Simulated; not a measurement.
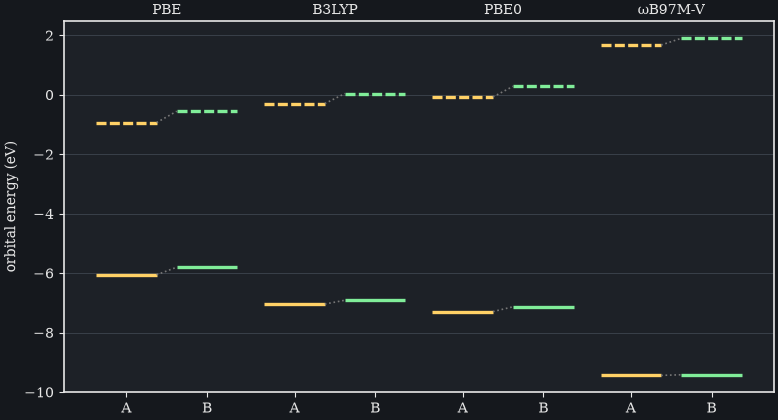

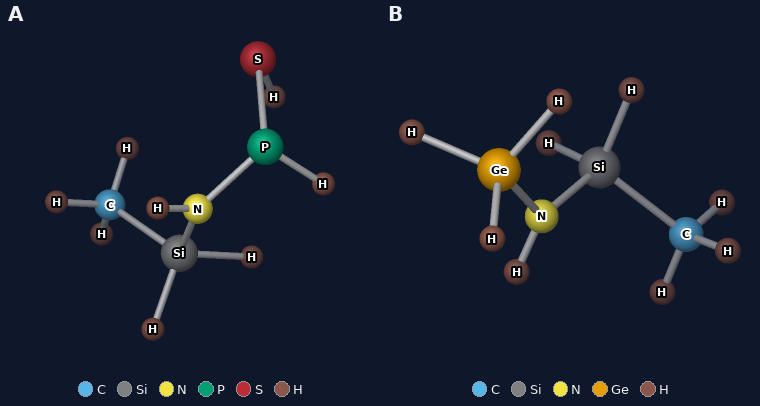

One change: A, CH₈NPSSi (SMILES C[SiH2]NPS), becomes B, CH₉GeNSi (SMILES C[SiH2][NH][GeH3]). PH₂S (bound through P) on N is replaced by GeH₃. HOMO (solid) and LUMO (dashed) computed in def2-TZVPP at PBE0-D4/def2-TZVP geometries, both minima by their frequencies, gas phase. Empty levels above zero depend strongly on the basis.

What does the change do to HOMO and LUMO?

Answer. PBE: the HOMO rises by 0.26 eV, the LUMO rises by 0.38 eV, and the separation goes from 5.12 to 5.25 eV. B3LYP: the HOMO rises by 0.13 eV, the LUMO rises by 0.34 eV, and the separation goes from 6.74 to 6.95 eV. PBE0: the HOMO rises by 0.16 eV, the LUMO rises by 0.36 eV, and the separation goes from 7.22 to 7.42 eV. ωB97M-V: the HOMO rises by 0.02 eV, the LUMO rises by 0.23 eV, and the separation goes from 11.11 to 11.32 eV.

Do the functionals agree on the effect?

Answer. They agree on the direction for both levels; the HOMO shift lies between 0.02 and 0.26 eV and the LUMO shift between 0.23 and 0.38 eV, while the separations themselves differ by up to 6.1 eV between functionals.

Note: one conformer of each flexible molecule.
